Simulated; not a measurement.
**Molecular dynamics, with input and output: CH7BClN (part 1 of 3)**

System: CH7BClN.
Method: RKS PBE-D4/6-31G*.

It belongs to a series of runs on one base structure; here: dynamics from the highest image of the converged band. Figures and captions count atoms from 1; the log counts them from 0 in places.

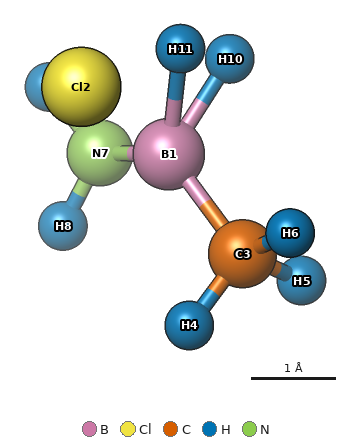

Figure 1. The starting structure (ball-and-stick view, seen at a tilt; atoms are numbered from 1 in the order of the input). Bond lengths as drawn: B–C 1.57 Å, B–H 1.36 to 1.45 Å, B–N 1.42 Å, C–H 1.10 Å and H–N 1.02 Å.

**Input**
```yaml
crystal:
  periodic: [false, false, false]
  atoms:
    - { symbol: B, position_ang: [-0.073415, 0.400575, -0.17309] }
    - { symbol: Cl, position_ang: [-0.074383, 0.020491, 2.065389] }
    - { symbol: C, position_ang: [1.357602, -0.00954, -0.681487] }
    - { symbol: H, position_ang: [1.458797, -1.109151, -0.672914] }
    - { symbol: H, position_ang: [1.5249, 0.336769, -1.717355] }
    - { symbol: H, position_ang: [2.162549, 0.392464, -0.047192] }
    - { symbol: "N", position_ang: [-1.315489, 0.073849, -0.784988] }
    - { symbol: H, position_ang: [-1.372486, -0.827042, -1.258492] }
    - { symbol: H, position_ang: [-2.197449, 0.310465, -0.33291] }
    - { symbol: H, position_ang: [-0.110327, 1.734842, 0.101085] }
    - { symbol: H, position_ang: [-0.1525, 1.326076, 0.937452] }
basis:
  gaussian: { orbitals: "6-31G*" }
hamiltonian:
  xc: pbe
  dispersion: d4
md:
  timestep: 0.5
  n_steps: 200
  ensemble: nve
  temperature: 300.0
  initial_velocities: maxwell_boltzmann
  seed: 4511
```

Launched with:
```bash
dft run input.yaml --threads 1 --pin off --max-ram 2048MiB --backend cpu --events-out ev --progress --plain --runs-dir out
```

**Log**
```
Engine: dft, aarch64-unknown-linux-gnu
Functional definition: PBE
  parameter kappa = 0.804
  parameter beta = 0.06672455060314922
  exchange = pbe_x(kappa = kappa, mu = beta*pi^2/3)
  correlation = pbe_c(beta = beta)
1035 factors; their error is unknown
mean field evaluation 1: about -15819.4888 eV, gradient 7.0e1 eV
mean field evaluation 2: about -15791.3922 eV, gradient 1.2e2 eV
mean field evaluation 4: about -15829.7452 eV, gradient 7.8e0 eV
mean field evaluation 8: about -15829.9048 eV, gradient 2.8e-1 eV
mean field evaluation 16: about -15829.8523 eV, gradient 2.4e-4 eV
mean field -15829.85226328 eV, -581.7363408164 hartree, gradient 1.1e-5 eV, S^2 0.000000; 0 other end points of the search recorded, 0 dependent functions left out
the calculation of the forces begins
reference -15829.85228900 eV, -581.7363417613 hartree; 21, 21 occupied and 57, 57 virtual orbitals, 1035 factors
md step     0: t =     0.00 fs  T =   300.0 K  F+E_penalty+E_count = -15830.04879319 eV  E_kin = 0.349002 eV  conserved = -15829.69979119 eV  (28 SCF iters)
these checks for a lower state are left out or cut short: starts, cluster_reference, orbital_swaps, neighbouring_geometries, increment
1035 factors; their error is unknown
mean field -15829.84763772 eV, -581.7361708303 hartree, gradient 1.2e-5 eV, S^2 0.000000; 0 other end points of the search recorded, 0 dependent functions left out
the calculation of the forces begins
reference -15829.84766347 eV, -581.7361717765 hartree; 21, 21 occupied and 57, 57 virtual orbitals, 1035 factors
md step     1: t =     0.50 fs  T =   296.1 K  F+E_penalty+E_count = -15830.04413397 eV  E_kin = 0.344424 eV  conserved = -15829.69971004 eV  (30 SCF iters, 3 dispersion substeps)
[... from here on the SCF iterations and repeated set-up lines of each step are left out, up to the last step ...]
md step     2: t =     1.00 fs  T =   285.2 K  F+E_penalty+E_count = -15830.03128657 eV  E_kin = 0.331755 eV  conserved = -15829.69953181 eV  (31 SCF iters, 3 dispersion substeps)
md step     3: t =     1.50 fs  T =   269.6 K  F+E_penalty+E_count = -15830.01298381 eV  E_kin = 0.313660 eV  conserved = -15829.69932377 eV  (31 SCF iters, 3 dispersion substeps)
md step     4: t =     2.00 fs  T =   252.1 K  F+E_penalty+E_count = -15829.99245663 eV  E_kin = 0.293302 eV  conserved = -15829.69915512 eV  (31 SCF iters, 3 dispersion substeps)
md step     5: t =     2.50 fs  T =   234.9 K  F+E_penalty+E_count = -15829.97235276 eV  E_kin = 0.273282 eV  conserved = -15829.69907089 eV  (30 SCF iters, 3 dispersion substeps)
md step     6: t =     3.00 fs  T =   219.1 K  F+E_penalty+E_count = -15829.95402222 eV  E_kin = 0.254944 eV  conserved = -15829.69907826 eV  (30 SCF iters, 3 dispersion substeps)
md step     7: t =     3.50 fs  T =   204.8 K  F+E_penalty+E_count = -15829.93739225 eV  E_kin = 0.238244 eV  conserved = -15829.69914869 eV  (30 SCF iters, 3 dispersion substeps)
md step     8: t =     4.00 fs  T =   191.0 K  F+E_penalty+E_count = -15829.92140248 eV  E_kin = 0.222169 eV  conserved = -15829.69923314 eV  (31 SCF iters, 3 dispersion substeps)
md step     9: t =     4.50 fs  T =   176.6 K  F+E_penalty+E_count = -15829.90476918 eV  E_kin = 0.205488 eV  conserved = -15829.69928136 eV  (31 SCF iters, 3 dispersion substeps)
md step    10: t =     5.00 fs  T =   161.2 K  F+E_penalty+E_count = -15829.88677503 eV  E_kin = 0.187516 eV  conserved = -15829.69925903 eV  (31 SCF iters, 3 dispersion substeps)
md step    11: t =     5.50 fs  T =   145.0 K  F+E_penalty+E_count = -15829.86780484 eV  E_kin = 0.168643 eV  conserved = -15829.69916141 eV  (31 SCF iters, 3 dispersion substeps)
md step    12: t =     6.00 fs  T =   129.3 K  F+E_penalty+E_count = -15829.84940928 eV  E_kin = 0.150389 eV  conserved = -15829.69902012 eV  (31 SCF iters, 3 dispersion substeps)
md step    13: t =     6.50 fs  T =   116.0 K  F+E_penalty+E_count = -15829.83379851 eV  E_kin = 0.134902 eV  conserved = -15829.69889611 eV  (30 SCF iters, 3 dispersion substeps)
md step    14: t =     7.00 fs  T =   106.6 K  F+E_penalty+E_count = -15829.82289505 eV  E_kin = 0.124042 eV  conserved = -15829.69885317 eV  (31 SCF iters, 3 dispersion substeps)
md step    15: t =     7.50 fs  T =   101.8 K  F+E_penalty+E_count = -15829.81736449 eV  E_kin = 0.118444 eV  conserved = -15829.69892087 eV  (31 SCF iters, 3 dispersion substeps)
md step    16: t =     8.00 fs  T =   100.7 K  F+E_penalty+E_count = -15829.81617415 eV  E_kin = 0.117101 eV  conserved = -15829.69907359 eV  (31 SCF iters, 3 dispersion substeps)
md step    17: t =     8.50 fs  T =   101.2 K  F+E_penalty+E_count = -15829.81699385 eV  E_kin = 0.117753 eV  conserved = -15829.69924114 eV  (30 SCF iters, 3 dispersion substeps)
md step    18: t =     9.00 fs  T =   101.4 K  F+E_penalty+E_count = -15829.81726761 eV  E_kin = 0.117921 eV  conserved = -15829.69934680 eV  (28 SCF iters, 3 dispersion substeps)
md step    19: t =     9.50 fs  T =    99.7 K  F+E_penalty+E_count = -15829.81538847 eV  E_kin = 0.116043 eV  conserved = -15829.69934594 eV  (31 SCF iters, 3 dispersion substeps)
md step    20: t =    10.00 fs  T =    96.4 K  F+E_penalty+E_count = -15829.81138542 eV  E_kin = 0.112140 eV  conserved = -15829.69924563 eV  (31 SCF iters, 3 dispersion substeps)
md step    21: t =    10.50 fs  T =    92.6 K  F+E_penalty+E_count = -15829.80681711 eV  E_kin = 0.107718 eV  conserved = -15829.69909879 eV  (31 SCF iters, 3 dispersion substeps)
md step    22: t =    11.00 fs  T =    90.2 K  F+E_penalty+E_count = -15829.80395831 eV  E_kin = 0.104980 eV  conserved = -15829.69897816 eV  (30 SCF iters, 3 dispersion substeps)
md step    23: t =    11.50 fs  T =    90.9 K  F+E_penalty+E_count = -15829.80467714 eV  E_kin = 0.105735 eV  conserved = -15829.69894246 eV  (31 SCF iters, 3 dispersion substeps)
md step    24: t =    12.00 fs  T =    95.0 K  F+E_penalty+E_count = -15829.80952686 eV  E_kin = 0.110517 eV  conserved = -15829.69901025 eV  (30 SCF iters, 3 dispersion substeps)
md step    25: t =    12.50 fs  T =   101.7 K  F+E_penalty+E_count = -15829.81745656 eV  E_kin = 0.118303 eV  conserved = -15829.69915396 eV  (31 SCF iters, 3 dispersion substeps)
md step    26: t =    13.00 fs  T =   109.1 K  F+E_penalty+E_count = -15829.82623349 eV  E_kin = 0.126918 eV  conserved = -15829.69931562 eV  (31 SCF iters, 3 dispersion substeps)
md step    27: t =    13.50 fs  T =   115.1 K  F+E_penalty+E_count = -15829.83334429 eV  E_kin = 0.133912 eV  conserved = -15829.69943205 eV  (30 SCF iters, 3 dispersion substeps)
md step    28: t =    14.00 fs  T =   118.2 K  F+E_penalty+E_count = -15829.83698599 eV  E_kin = 0.137528 eV  conserved = -15829.69945790 eV  (31 SCF iters, 3 dispersion substeps)
md step    29: t =    14.50 fs  T =   118.1 K  F+E_penalty+E_count = -15829.83678720 eV  E_kin = 0.137408 eV  conserved = -15829.69937893 eV  (31 SCF iters, 3 dispersion substeps)
md step    30: t =    15.00 fs  T =   115.9 K  F+E_penalty+E_count = -15829.83402250 eV  E_kin = 0.134803 eV  conserved = -15829.69921996 eV  (31 SCF iters, 3 dispersion substeps)
md step    31: t =    15.50 fs  T =   113.6 K  F+E_penalty+E_count = -15829.83120318 eV  E_kin = 0.132162 eV  conserved = -15829.69904135 eV  (31 SCF iters, 3 dispersion substeps)
md step    32: t =    16.00 fs  T =   113.6 K  F+E_penalty+E_count = -15829.83111441 eV  E_kin = 0.132195 eV  conserved = -15829.69891918 eV  (31 SCF iters, 3 dispersion substeps)
md step    33: t =    16.50 fs  T =   117.5 K  F+E_penalty+E_count = -15829.83563454 eV  E_kin = 0.136726 eV  conserved = -15829.69890873 eV  (31 SCF iters, 3 dispersion substeps)
md step    34: t =    17.00 fs  T =   125.4 K  F+E_penalty+E_count = -15829.84489967 eV  E_kin = 0.145888 eV  conserved = -15829.69901148 eV  (32 SCF iters, 3 dispersion substeps)
md step    35: t =    17.50 fs  T =   135.9 K  F+E_penalty+E_count = -15829.85729679 eV  E_kin = 0.158125 eV  conserved = -15829.69917187 eV  (29 SCF iters, 3 dispersion substeps)
md step    36: t =    18.00 fs  T =   147.0 K  F+E_penalty+E_count = -15829.87032226 eV  E_kin = 0.171013 eV  conserved = -15829.69930929 eV  (29 SCF iters, 3 dispersion substeps)
md step    37: t =    18.50 fs  T =   156.8 K  F+E_penalty+E_count = -15829.88182223 eV  E_kin = 0.182459 eV  conserved = -15829.69936320 eV  (29 SCF iters, 3 dispersion substeps)
md step    38: t =    19.00 fs  T =   164.7 K  F+E_penalty+E_count = -15829.89093072 eV  E_kin = 0.191608 eV  conserved = -15829.69932230 eV  (31 SCF iters, 3 dispersion substeps)
md step    39: t =    19.50 fs  T =   171.1 K  F+E_penalty+E_count = -15829.89824996 eV  E_kin = 0.199025 eV  conserved = -15829.69922530 eV  (32 SCF iters, 3 dispersion substeps)
md step    40: t =    20.00 fs  T =   177.2 K  F+E_penalty+E_count = -15829.90525861 eV  E_kin = 0.206122 eV  conserved = -15829.69913652 eV  (31 SCF iters, 3 dispersion substeps)
md step    41: t =    20.50 fs  T =   184.1 K  F+E_penalty+E_count = -15829.91332330 eV  E_kin = 0.214212 eV  conserved = -15829.69911086 eV  (31 SCF iters, 3 dispersion substeps)
md step    42: t =    21.00 fs  T =   192.3 K  F+E_penalty+E_count = -15829.92284950 eV  E_kin = 0.223683 eV  conserved = -15829.69916670 eV  (31 SCF iters, 3 dispersion substeps)
md step    43: t =    21.50 fs  T =   200.9 K  F+E_penalty+E_count = -15829.93298820 eV  E_kin = 0.233708 eV  conserved = -15829.69928060 eV  (30 SCF iters, 3 dispersion substeps)
md step    44: t =    22.00 fs  T =   208.5 K  F+E_penalty+E_count = -15829.94198861 eV  E_kin = 0.242586 eV  conserved = -15829.69940285 eV  (30 SCF iters, 3 dispersion substeps)
md step    45: t =    22.50 fs  T =   213.6 K  F+E_penalty+E_count = -15829.94795924 eV  E_kin = 0.248476 eV  conserved = -15829.69948367 eV  (30 SCF iters, 3 dispersion substeps)
md step    46: t =    23.00 fs  T =   215.0 K  F+E_penalty+E_count = -15829.94964858 eV  E_kin = 0.250157 eV  conserved = -15829.69949191 eV  (30 SCF iters, 3 dispersion substeps)
md step    47: t =    23.50 fs  T =   212.8 K  F+E_penalty+E_count = -15829.94694221 eV  E_kin = 0.247519 eV  conserved = -15829.69942274 eV  (30 SCF iters, 3 dispersion substeps)
md step    48: t =    24.00 fs  T =   207.7 K  F+E_penalty+E_count = -15829.94094497 eV  E_kin = 0.241648 eV  conserved = -15829.69929685 eV  (31 SCF iters, 3 dispersion substeps)
md step    49: t =    24.50 fs  T =   201.6 K  F+E_penalty+E_count = -15829.93364743 eV  E_kin = 0.234491 eV  conserved = -15829.69915684 eV  (31 SCF iters, 3 dispersion substeps)
md step    50: t =    25.00 fs  T =   196.1 K  F+E_penalty+E_count = -15829.92724315 eV  E_kin = 0.228186 eV  conserved = -15829.69905760 eV  (31 SCF iters, 3 dispersion substeps)
md step    51: t =    25.50 fs  T =   192.7 K  F+E_penalty+E_count = -15829.92326540 eV  E_kin = 0.224220 eV  conserved = -15829.69904587 eV  (31 SCF iters, 3 dispersion substeps)
md step    52: t =    26.00 fs  T =   191.5 K  F+E_penalty+E_count = -15829.92187302 eV  E_kin = 0.222740 eV  conserved = -15829.69913320 eV  (32 SCF iters, 3 dispersion substeps)
md step    53: t =    26.50 fs  T =   191.2 K  F+E_penalty+E_count = -15829.92168921 eV  E_kin = 0.222407 eV  conserved = -15829.69928187 eV  (31 SCF iters, 3 dispersion substeps)
md step    54: t =    27.00 fs  T =   190.0 K  F+E_penalty+E_count = -15829.92039540 eV  E_kin = 0.220977 eV  conserved = -15829.69941846 eV  (31 SCF iters, 3 dispersion substeps)
md step    55: t =    27.50 fs  T =   186.0 K  F+E_penalty+E_count = -15829.91586322 eV  E_kin = 0.216393 eV  conserved = -15829.69947044 eV  (31 SCF iters, 3 dispersion substeps)
md step    56: t =    28.00 fs  T =   178.7 K  F+E_penalty+E_count = -15829.90727111 eV  E_kin = 0.207868 eV  conserved = -15829.69940311 eV  (29 SCF iters, 3 dispersion substeps)
md step    57: t =    28.50 fs  T =   168.8 K  F+E_penalty+E_count = -15829.89564840 eV  E_kin = 0.196414 eV  conserved = -15829.69923461 eV  (31 SCF iters, 3 dispersion substeps)
md step    58: t =    29.00 fs  T =   158.7 K  F+E_penalty+E_count = -15829.88359894 eV  E_kin = 0.184572 eV  conserved = -15829.69902692 eV  (31 SCF iters, 3 dispersion substeps)
md step    59: t =    29.50 fs  T =   150.9 K  F+E_penalty+E_count = -15829.87434689 eV  E_kin = 0.175490 eV  conserved = -15829.69885699 eV  (31 SCF iters, 3 dispersion substeps)
md step    60: t =    30.00 fs  T =   147.6 K  F+E_penalty+E_count = -15829.87054552 eV  E_kin = 0.171762 eV  conserved = -15829.69878324 eV  (31 SCF iters, 3 dispersion substeps)
md step    61: t =    30.50 fs  T =   150.0 K  F+E_penalty+E_count = -15829.87336475 eV  E_kin = 0.174541 eV  conserved = -15829.69882352 eV  (32 SCF iters, 3 dispersion substeps)
md step    62: t =    31.00 fs  T =   157.5 K  F+E_penalty+E_count = -15829.88220266 eV  E_kin = 0.183250 eV  conserved = -15829.69895303 eV  (31 SCF iters, 3 dispersion substeps)
md step    63: t =    31.50 fs  T =   168.4 K  F+E_penalty+E_count = -15829.89505884 eV  E_kin = 0.195939 eV  conserved = -15829.69911975 eV  (30 SCF iters, 3 dispersion substeps)
md step    64: t =    32.00 fs  T =   180.6 K  F+E_penalty+E_count = -15829.90934417 eV  E_kin = 0.210079 eV  conserved = -15829.69926518 eV  (30 SCF iters, 3 dispersion substeps)
md step    65: t =    32.50 fs  T =   192.1 K  F+E_penalty+E_count = -15829.92281118 eV  E_kin = 0.223471 eV  conserved = -15829.69934051 eV  (29 SCF iters, 3 dispersion substeps)
md step    66: t =    33.00 fs  T =   202.0 K  F+E_penalty+E_count = -15829.93433399 eV  E_kin = 0.235015 eV  conserved = -15829.69931894 eV  (29 SCF iters, 3 dispersion substeps)
md step    67: t =    33.50 fs  T =   210.7 K  F+E_penalty+E_count = -15829.94432756 eV  E_kin = 0.245122 eV  conserved = -15829.69920583 eV  (29 SCF iters, 3 dispersion substeps)
md step    68: t =    34.00 fs  T =   219.7 K  F+E_penalty+E_count = -15829.95464111 eV  E_kin = 0.255597 eV  conserved = -15829.69904438 eV  (29 SCF iters, 3 dispersion substeps)
md step    69: t =    34.50 fs  T =   231.2 K  F+E_penalty+E_count = -15829.96785462 eV  E_kin = 0.268947 eV  conserved = -15829.69890756 eV  (29 SCF iters, 3 dispersion substeps)
md step    70: t =    35.00 fs  T =   246.9 K  F+E_penalty+E_count = -15829.98613265 eV  E_kin = 0.287263 eV  conserved = -15829.69886932 eV  (30 SCF iters, 3 dispersion substeps)
md step    71: t =    35.50 fs  T =   267.4 K  F+E_penalty+E_count = -15830.01009368 eV  E_kin = 0.311129 eV  conserved = -15829.69896449 eV  (30 SCF iters, 3 dispersion substeps)
md step    72: t =    36.00 fs  T =   291.5 K  F+E_penalty+E_count = -15830.03830099 eV  E_kin = 0.339139 eV  conserved = -15829.69916159 eV  (30 SCF iters, 3 dispersion substeps)
md step    73: t =    36.50 fs  T =   316.7 K  F+E_penalty+E_count = -15830.06775793 eV  E_kin = 0.368383 eV  conserved = -15829.69937455 eV  (29 SCF iters, 3 dispersion substeps)
md step    74: t =    37.00 fs  T =   340.2 K  F+E_penalty+E_count = -15830.09522991 eV  E_kin = 0.395722 eV  conserved = -15829.69950753 eV  (29 SCF iters, 3 dispersion substeps)
md step    75: t =    37.50 fs  T =   360.3 K  F+E_penalty+E_count = -15830.11870853 eV  E_kin = 0.419202 eV  conserved = -15829.69950642 eV  (30 SCF iters, 3 dispersion substeps)
md step    76: t =    38.00 fs  T =   377.2 K  F+E_penalty+E_count = -15830.13824255 eV  E_kin = 0.438859 eV  conserved = -15829.69938402 eV  (27 SCF iters, 3 dispersion substeps)
md step    77: t =    38.50 fs  T =   392.4 K  F+E_penalty+E_count = -15830.15575167 eV  E_kin = 0.456545 eV  conserved = -15829.69920661 eV  (29 SCF iters, 3 dispersion substeps)
md step    78: t =    39.00 fs  T =   408.3 K  F+E_penalty+E_count = -15830.17401505 eV  E_kin = 0.474960 eV  conserved = -15829.69905486 eV  (30 SCF iters, 3 dispersion substeps)
md step    79: t =    39.50 fs  T =   426.7 K  F+E_penalty+E_count = -15830.19541713 eV  E_kin = 0.496432 eV  conserved = -15829.69898538 eV  (28 SCF iters, 3 dispersion substeps)
md step    80: t =    40.00 fs  T =   448.7 K  F+E_penalty+E_count = -15830.22104900 eV  E_kin = 0.522036 eV  conserved = -15829.69901286 eV  (28 SCF iters, 3 dispersion substeps)
md step    81: t =    40.50 fs  T =   473.9 K  F+E_penalty+E_count = -15830.25046524 eV  E_kin = 0.551348 eV  conserved = -15829.69911707 eV  (28 SCF iters, 3 dispersion substeps)
md step    82: t =    41.00 fs  T =   500.9 K  F+E_penalty+E_count = -15830.28201041 eV  E_kin = 0.582749 eV  conserved = -15829.69926187 eV  (28 SCF iters, 3 dispersion substeps)
md step    83: t =    41.50 fs  T =   527.8 K  F+E_penalty+E_count = -15830.31342429 eV  E_kin = 0.614020 eV  conserved = -15829.69940454 eV  (28 SCF iters, 3 dispersion substeps)
md step    84: t =    42.00 fs  T =   552.8 K  F+E_penalty+E_count = -15830.34254448 eV  E_kin = 0.643049 eV  conserved = -15829.69949526 eV  (29 SCF iters, 3 dispersion substeps)
md step    85: t =    42.50 fs  T =   574.7 K  F+E_penalty+E_count = -15830.36810759 eV  E_kin = 0.668629 eV  conserved = -15829.69947859 eV  (29 SCF iters, 3 dispersion substeps)
md step    86: t =    43.00 fs  T =   594.2 K  F+E_penalty+E_count = -15830.39058819 eV  E_kin = 0.691267 eV  conserved = -15829.69932080 eV  (28 SCF iters, 3 dispersion substeps)
md step    87: t =    43.50 fs  T =   613.4 K  F+E_penalty+E_count = -15830.41263289 eV  E_kin = 0.713573 eV  conserved = -15829.69905999 eV  (28 SCF iters, 3 dispersion substeps)
md step    88: t =    44.00 fs  T =   635.7 K  F+E_penalty+E_count = -15830.43836194 eV  E_kin = 0.739529 eV  conserved = -15829.69883319 eV  (29 SCF iters, 3 dispersion substeps)
md step    89: t =    44.50 fs  T =   664.0 K  F+E_penalty+E_count = -15830.47125252 eV  E_kin = 0.772444 eV  conserved = -15829.69880827 eV  (27 SCF iters, 3 dispersion substeps)
md step    90: t =    45.00 fs  T =   698.5 K  F+E_penalty+E_count = -15830.51166720 eV  E_kin = 0.812624 eV  conserved = -15829.69904291 eV  (29 SCF iters, 3 dispersion substeps)
md step    91: t =    45.50 fs  T =   736.4 K  F+E_penalty+E_count = -15830.55606393 eV  E_kin = 0.856654 eV  conserved = -15829.69941016 eV  (29 SCF iters, 3 dispersion substeps)
md step    92: t =    46.00 fs  T =   773.0 K  F+E_penalty+E_count = -15830.59890681 eV  E_kin = 0.899216 eV  conserved = -15829.69969104 eV  (29 SCF iters, 3 dispersion substeps)
md step    93: t =    46.50 fs  T =   804.8 K  F+E_penalty+E_count = -15830.63594415 eV  E_kin = 0.936207 eV  conserved = -15829.69973748 eV  (29 SCF iters, 3 dispersion substeps)
md step    94: t =    47.00 fs  T =   831.2 K  F+E_penalty+E_count = -15830.66647362 eV  E_kin = 0.966921 eV  conserved = -15829.69955300 eV  (29 SCF iters, 3 dispersion substeps)
md step    95: t =    47.50 fs  T =   854.5 K  F+E_penalty+E_count = -15830.69334609 eV  E_kin = 0.994088 eV  conserved = -15829.69925832 eV  (28 SCF iters, 3 dispersion substeps)
md step    96: t =    48.00 fs  T =   878.6 K  F+E_penalty+E_count = -15830.72115484 eV  E_kin = 1.022148 eV  conserved = -15829.69900679 eV  (30 SCF iters, 3 dispersion substeps)
md step    97: t =    48.50 fs  T =   906.8 K  F+E_penalty+E_count = -15830.75386499 eV  E_kin = 1.054948 eV  conserved = -15829.69891729 eV  (29 SCF iters, 3 dispersion substeps)
md step    98: t =    49.00 fs  T =   940.3 K  F+E_penalty+E_count = -15830.79297960 eV  E_kin = 1.093946 eV  conserved = -15829.69903323 eV  (30 SCF iters, 3 dispersion substeps)
md step    99: t =    49.50 fs  T =   977.8 K  F+E_penalty+E_count = -15830.83686138 eV  E_kin = 1.137551 eV  conserved = -15829.69931081 eV  (29 SCF iters, 3 dispersion substeps)
md step   100: t =    50.00 fs  T =  1015.9 K  F+E_penalty+E_count = -15830.88140978 eV  E_kin = 1.181782 eV  conserved = -15829.69962758 eV  (30 SCF iters, 3 dispersion substeps)
md step   101: t =    50.50 fs  T =  1050.5 K  F+E_penalty+E_count = -15830.92196319 eV  E_kin = 1.222140 eV  conserved = -15829.69982327 eV  (30 SCF iters, 3 dispersion substeps)
md step   102: t =    51.00 fs  T =  1079.6 K  F+E_penalty+E_count = -15830.95577231 eV  E_kin = 1.255994 eV  conserved = -15829.69977791 eV  (29 SCF iters, 3 dispersion substeps)
```

Timing: the PBE-D4/6-31G* dynamics run behind this (11 atoms in its input) took 7.7 min of wall time on one thread of Arm Neoverse V2, with a peak memory of 0.13 GiB. The host was shared, and the program was a development build.
